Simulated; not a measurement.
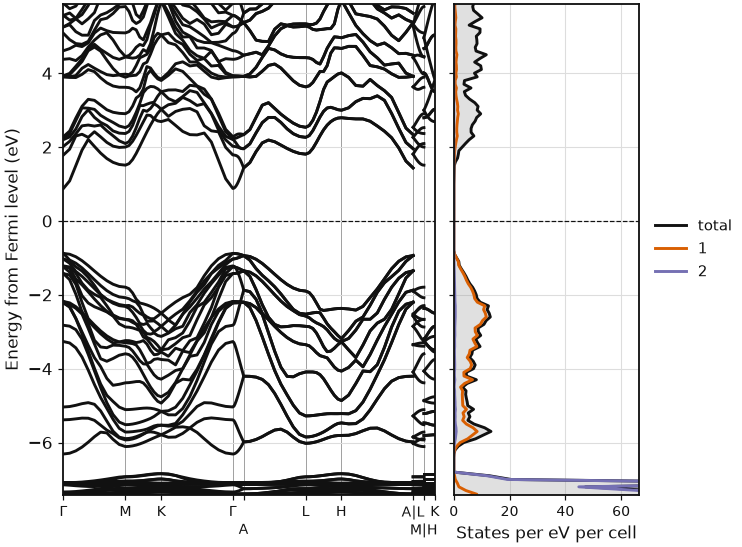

Band structure and density of states. Energies are counted from the Fermi level. The partial curves are projected on Löwdin-orthogonalised atomic shells; they sum to less than the total at higher energies, where shells without a projector contribute.

The material is BeZn$_{2}$Se$_{3}$, space group P6_3mc (No. 186), 12 atoms in the cell.

Computed with an electronic-structure code: DFT PBE, scalar-relativistic, plane waves, PAW, no spin polarisation, 12×12×2 k mesh, Gaussian smearing of 0.02 eV.

> Assign each number in the legend. The candidates: Se 4p, Zn 3d.

1 is Se 4p; 2 is Zn 3d.

> What does the band structure say about the gap?

The material is gapped. The gap along this path is 1.76 eV and direct: both edges lie at Γ.

The structure is an invented one, so it need not be a known or stable phase.

Time and hardware: the PBE single point behind this (12 atoms in its input) took 2.6 min of wall time on 4 threads of AMD EPYC 7R43 (Zen 3), with a peak memory of 2.1 GiB. The host was shared with other jobs. The program was a development build.
